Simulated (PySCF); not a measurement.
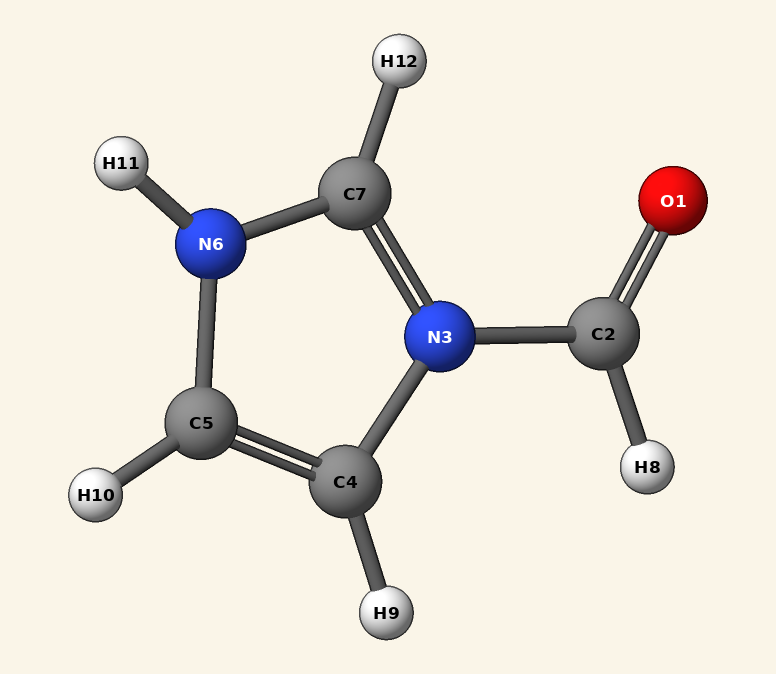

The questions are on ESP-fitted charges. The species has charge +1 and is a spin singlet. The computed structure is the end point of a GFN2-xTB optimisation. No frequency run is at hand to confirm it as a minimum. Method: PBE0/pcSseg-1, gas phase (PySCF 2.14.0).

### Which atom carries the highest charge (most positive or least negative)?

H11 (0.40 e).

### And the lowest?

O1 (−0.32 e).

List the ESP-fitted charges.

| atom | value (e) |
| --- | --- |
| O1 | −0.32 |
| C2 | 0.37 |
| N3 | 0.18 |
| C4 | −0.31 |
| C5 | 0.00 |
| N6 | −0.22 |
| C7 | 0.07 |
| H8 | 0.12 |
| H9 | 0.27 |
| H10 | 0.23 |
| H11 | 0.40 |
| H12 | 0.21 |

The PBE0/pcSseg-1 NMR shielding run behind this (12 atoms in its input) took 13 s on one thread (processor not recorded).
